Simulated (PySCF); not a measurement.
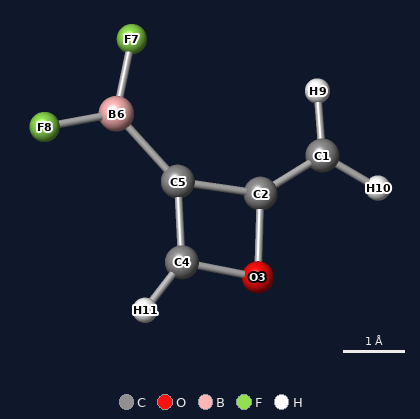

Figure 1. The input geometry of the first run (ball-and-stick view, seen at a tilt; atoms are numbered from 1 in the order of the input). Bond lengths as drawn: B–C 1.52 Å, B–F 1.32 Å, C–C 1.32 to 1.47 Å, C–H 1.09 Å and C–O 1.36 to 1.42 Å.

# What a change does: NMR shielding calculation on C4H3BF2O

System: C4H3BF2O, SMILES C=C1OC=C1B(F)F.
Method of the first run: GIAO PBE0/STO-3G NMR shielding, non-relativistic, gas phase (PySCF 2.14.0).

The geometry comes from this level: PBE0-D3(BJ)/def2-SVP. Text and figures count atoms from 1; the logs count them from 0 in places.

Input file, the first run:
```
{"job": {"kind": "nmr", "xc": "PBE0", "basis": "STO-3G", "pop": true}, "charge": 0, "multiplicity": 1}
C     -1.762505    -0.930400    -0.351955
C     -0.867659     0.028179    -0.168994
O     -1.127332     1.427629    -0.191128
C      0.199809     1.583670     0.067550
C      0.560108     0.268550     0.109473
B      1.833513    -0.532229     0.334846
F      1.841075    -1.855482     0.294708
F      2.986497     0.071634     0.578067
H     -1.446476    -1.973007    -0.312068
H     -2.808184    -0.684247    -0.543310
H      0.643680     2.575063     0.173596
```

The first line tells a small driver script what to run in PySCF; the rest is the geometry in Å.

Launched with:
```bash
OMP_NUM_THREADS=1 python <driver script> task.json out
```

Hardware: 1 CPU thread, shared host.

Output (the first run):
```
coarse grid: 10552 points
cycle   1  E = -447.3675389400  dE =  1.628e+00  |g| = 6.656e-01  |ddm| = 4.805e+00
cycle   2  E = -447.2640390937  dE =  1.035e-01  |g| = 9.327e-01  |ddm| = 1.992e+00
cycle   3  E = -447.5208162855  dE = -2.568e-01  |g| = 1.418e-01  |ddm| = 1.205e+00
cycle   4  E = -447.5272759071  dE = -6.460e-03  |g| = 3.121e-02  |ddm| = 2.234e-01
cycle   5  E = -447.5275298214  dE = -2.539e-04  |g| = 1.223e-02  |ddm| = 4.613e-02
cycle   6  E = -447.5275755200  dE = -4.570e-05  |g| = 2.032e-03  |ddm| = 1.714e-02
cycle   7  E = -447.5275766990  dE = -1.179e-06  |g| = 8.948e-04  |ddm| = 3.844e-03
final grid: 106576 points
cycle   8  E = -447.4766308395  dE =  4.726e-06  |g| = 7.987e-03  |ddm| = 1.880e-02
cycle   9  E = -447.4765955710  dE =  3.527e-05  |g| = 1.335e-02  |ddm| = 2.684e-02
cycle  10  E = -447.4766493467  dE = -5.378e-05  |g| = 1.503e-03  |ddm| = 1.803e-02
cycle  11  E = -447.4766500339  dE = -6.872e-07  |g| = 2.387e-04  |ddm| = 2.084e-03
cycle  12  E = -447.4766500519  dE = -1.803e-08  |g| = 5.564e-05  |ddm| = 3.659e-04
cycle  13  E = -447.4766500528  dE = -8.758e-10  |g| = 2.633e-05  |ddm| = 1.074e-04
converged SCF energy = -447.4766500528

GIAO shielding tensors (ppm)
atom      isotropic    diamagn.    paramagn.     s11        s22        s33       span
  0 C      146.370     254.470    -108.100     75.235    146.380    217.496    142.261
  1 C       98.359     258.904    -160.544     41.434    109.258    144.385    102.952
  2 O      198.184     382.132    -183.949    113.604    183.061    297.886    184.282
  3 C       88.644     260.460    -171.816     21.754     90.515    153.662    131.907
  4 C      136.222     256.175    -119.953     69.254    136.168    203.243    133.990
  5 B      114.735     204.368     -89.633    101.847    119.108    123.251     21.405
  6 F      308.604     453.180    -144.577    149.507    211.719    564.585    415.078
  7 F      305.506     451.710    -146.204    141.182    212.511    562.827    421.645
  8 H       27.603      31.249      -3.647     25.494     26.555     30.759      5.266
  9 H       27.558      29.747      -2.189     25.558     25.581     31.536      5.978
 10 H       25.515      30.296      -4.781     24.095     24.919     27.532      3.437
```

For the second run the input was changed thus:
```diff
-"basis": "STO-3G"
+"basis": "pcSseg-0"
```

How does the second run compare with the first run?

The total energy of the second run is 3159.1 kcal/mol lower, which measures the change of settings and not a stability. The HOMO goes from −4.40 to −7.74 eV. The LUMO goes from 1.38 to −1.98 eV. The dipole moment goes from 0.32 to 1.35 D. Of all shieldings, the largest change is that of O3, by −133.6 ppm. The SCF takes 14 iterations against 13. The basis functions go from 43 to 78.

Output (the second run):
```
coarse grid: 10552 points
cycle   1  E = -452.4886225702  dE =  1.397e+00  |g| = 7.189e-01  |ddm| = 3.774e+00
cycle   2  E = -452.3361292818  dE =  1.525e-01  |g| = 1.160e+00  |ddm| = 1.872e+00
cycle   3  E = -452.5922519123  dE = -2.561e-01  |g| = 1.272e-01  |ddm| = 1.129e+00
cycle   4  E = -452.5957247922  dE = -3.473e-03  |g| = 4.456e-02  |ddm| = 1.792e-01
cycle   5  E = -452.5961222530  dE = -3.975e-04  |g| = 1.092e-02  |ddm| = 4.559e-02
cycle   6  E = -452.5961493257  dE = -2.707e-05  |g| = 3.097e-03  |ddm| = 1.421e-02
cycle   7  E = -452.5961510784  dE = -1.753e-06  |g| = 1.881e-03  |ddm| = 5.177e-03
final grid: 106576 points
cycle   8  E = -452.5109562805  dE = -1.636e-05  |g| = 7.877e-03  |ddm| = 2.211e-02
cycle   9  E = -452.5109440887  dE =  1.219e-05  |g| = 1.111e-02  |ddm| = 1.614e-02
cycle  10  E = -452.5109666605  dE = -2.257e-05  |g| = 1.337e-03  |ddm| = 9.984e-03
cycle  11  E = -452.5109670738  dE = -4.133e-07  |g| = 2.554e-04  |ddm| = 1.455e-03
cycle  12  E = -452.5109670891  dE = -1.533e-08  |g| = 8.058e-05  |ddm| = 3.972e-04
cycle  13  E = -452.5109670904  dE = -1.259e-09  |g| = 4.105e-05  |ddm| = 1.168e-04
cycle  14  E = -452.5109670907  dE = -3.399e-10  |g| = 9.456e-06  |ddm| = 4.695e-05
converged SCF energy = -452.5109670907

GIAO shielding tensors (ppm)
atom      isotropic    diamagn.    paramagn.     s11        s22        s33       span
  0 C       81.125     255.650    -174.525     -6.816     80.556    169.636    176.452
  1 C       16.618     273.402    -256.785    -82.197     58.859     73.191    155.389
  2 O       64.624     407.891    -343.267    -76.931     47.253    223.551    300.482
  3 C       -3.429     261.048    -264.477   -111.789      0.855    100.647    212.435
  4 C       78.073     259.034    -180.961     -6.133     89.308    151.045    157.178
  5 B       84.846     187.357    -102.511     70.210     88.209     96.119     25.909
  6 F      256.256     474.946    -218.690     86.287    290.411    392.070    305.783
  7 F      255.180     471.179    -215.999     81.655    292.990    390.895    309.240
  8 H       27.494      30.090      -2.597     26.258     26.446     29.777      3.519
  9 H       27.297      28.551      -1.254     25.202     26.104     30.585      5.383
 10 H       24.815      28.443      -3.628     24.416     24.494     25.535      1.118
```

The two runs side by side:

| quantity | the first run | the second run |
| --- | --- | --- |
| outcome | converged | converged |
| total energy (hartree) | −447.476650 | −452.510967 |
| HOMO (eV) | −4.40 | −7.74 |
| LUMO (eV) | 1.38 | −1.98 |
| dipole moment (D) | 0.32 | 1.35 |
| shielding of C1 (ppm) | 146.4 | 81.1 |
| shielding of C2 (ppm) | 98.4 | 16.6 |
| shielding of O3 (ppm) | 198.2 | 64.6 |
| shielding of C4 (ppm) | 88.6 | −3.4 |
| shielding of C5 (ppm) | 136.2 | 78.1 |
| shielding of F7 (ppm) | 308.6 | 256.3 |
| shielding of F8 (ppm) | 305.5 | 255.2 |
| SCF iterations | 13 | 14 |
| basis functions | 43 | 78 |
| wall time (shared host) | 3.8 s | 6.8 s |

Hardware used for the timed runs behind this: one thread of Arm Neoverse V1. The machines were shared with other jobs.
